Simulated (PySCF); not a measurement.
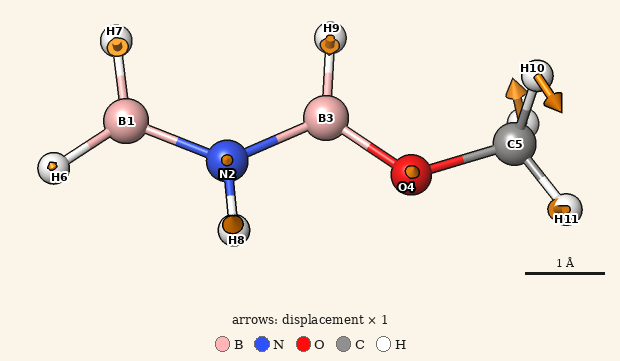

This is a relaxation of CH7B2NO. The starting structure is drawn; orange arrows show the displacements, at their true length. The two geometries are superimposed by the best rigid fit.

A ball-and-stick model, seen from a free direction.

The start comes from GFN2-xTB.

Theory: PBE0-D3(BJ)/def2-SVP geometry optimisation, gas phase (PySCF). 

Describe the change and its energy.

Answer. The largest move after the best rigid fit is that of an H atom, 0.69 Å. By element the largest moves are H 0.69 Å, O 0.20 Å, N 0.13 Å, B 0.08 Å, C 0.05 Å. Some distances before and after: B–H 1.170 → 1.209 Å, C–H 1.091 → 1.102 Å, B–N 1.398 → 1.407 Å, B–N 1.429 → 1.434 Å. Bond angles that change, for instance: B–N–B 129.4° → 126.5°, B–N–H 113.1° → 115.3°, N–B–O 115.8° → 117.9°. Among other motions, groups turn about C–O by about 55°. After 12 geometry steps the energy has fallen by 0.097 eV. Largest force component: 1 eV/Å at the start, 0.0048 eV/Å at the end.

Cost: the PBE0-D3(BJ)/def2-SVP geometry optimisation behind this (12 atoms in its input) took 42 s on one thread (processor not recorded).
